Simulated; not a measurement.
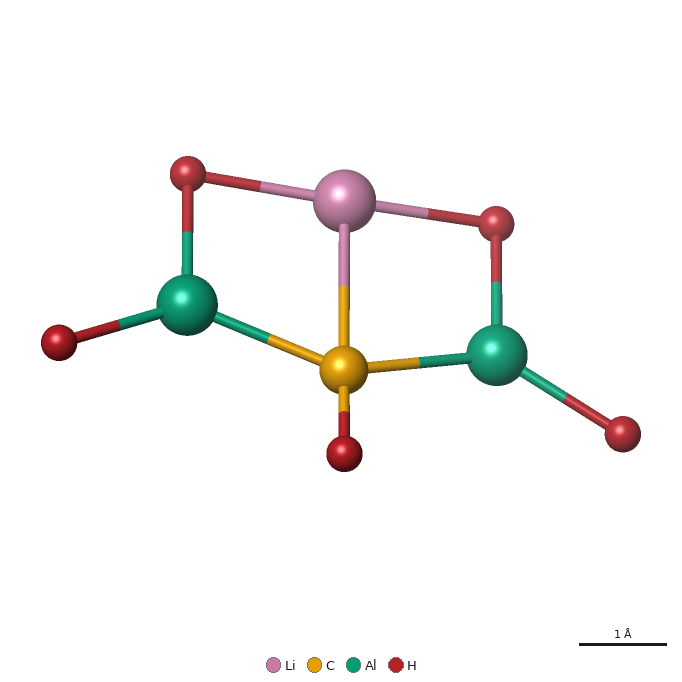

The structure as it stands in the input.

Input:

```yaml
crystal:
  periodic: [false, false, false]
  atoms:
    - {symbol: Li, position_ang: [-0.953889, 0.986470, 0.805320]}
    - {symbol: C, position_ang: [0.404380, -0.471332, -0.465832]}
    - {symbol: Al, position_ang: [1.080063, 1.347566, -0.687435]}
    - {symbol: Al, position_ang: [-0.872294, -1.547605, 0.546859]}
    - {symbol: H, position_ang: [1.067114, -1.206779, -1.142740]}
    - {symbol: H, position_ang: [0.027212, 2.478139, 0.326859]}
    - {symbol: H, position_ang: [2.357672, 2.042009, -1.592008]}
    - {symbol: H, position_ang: [-1.195098, -3.226131, 0.654076]}
    - {symbol: H, position_ang: [-1.915160, -0.402338, 1.554901]}
basis:
  gaussian: {orbitals: def2-SVP}
hamiltonian: {xc: pbe, dispersion: d4}
relax: {f_tol: 0.03, max_steps: 250}
```

It was started with:

```sh
dft run in.yaml --threads 2 --pin off --events-out ev --progress --plain --max-ram 4352MiB
```

Output (its end):

```
mean field -14501.63366890 eV, -532.9252077717 hartree, gradient 2.5e-5 eV, S^2 0.000000; 1 other end points of the search recorded, 0 dependent functions left out
the calculation of the forces begins
reference -14501.63372661 eV, -532.9252098925 hartree; 20, 20 occupied and 64, 64 virtual orbitals, 970 factors
Total energy: -14501.79919224 eV, -532.9312906422 hartree
Atom 0 at    -0.907416     0.922480     0.728360 Å, force    -0.004307     0.003776     0.002069 eV/Å
Atom 1 at     0.323887    -0.387384    -0.396292 Å, force     0.001556    -0.002085    -0.002452 eV/Å
Atom 2 at     1.052149     1.333493    -0.655574 Å, force     0.004797    -0.006304    -0.001949 eV/Å
Atom 3 at    -0.861951    -1.504832     0.554551 Å, force     0.006647    -0.003561    -0.003126 eV/Å
Atom 4 at     0.934984    -1.071282    -1.033776 Å, force    -0.002091     0.001288    -0.000275 eV/Å
Atom 5 at     0.130658     2.394834     0.234805 Å, force     0.005223     0.007311    -0.003656 eV/Å
Atom 6 at     2.262261     1.908865    -1.517499 Å, force    -0.002957     0.004380     0.002999 eV/Å
Atom 7 at    -1.101439    -3.079002     0.609085 Å, force    -0.003872     0.003029     0.003579 eV/Å
Atom 8 at    -1.833132    -0.517173     1.476341 Å, force    -0.004997    -0.007834     0.002810 eV/Å
Dipole moment:    -0.231656     0.233965     0.182344 e Å
```

Run time: the run behind this (9 atoms in its input) needed 11 s (wall time) on 2 threads of Arm Neoverse V2. The host was shared, so the time is rough. The program was a development build.
